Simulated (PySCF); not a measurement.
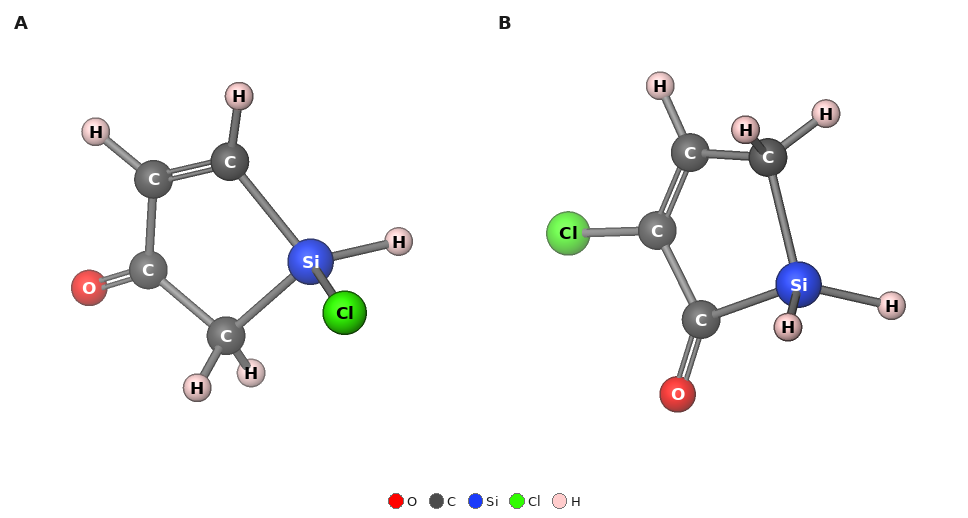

Atoms fade into the background with distance from the viewer. Computed geometry: PBE0-D3(BJ)/def2-SVP optimisation. No frequency run is at hand to confirm it as a minimum.

Can A be turned into B by a rotation alone?

No. They are constitutional isomers of C4H5ClOSi: A is O=C1C=C[Si@@H](Cl)C1, B is O=C1[SiH2]CC=C1Cl

Of two timed runs behind this (PBE0-D3(BJ)/def2-SVP geometry optimisation), the shorter took 44 s of wall time and the longer 58 s, on one thread of Arm Neoverse V1 or Arm Neoverse V2. Shared hosts.
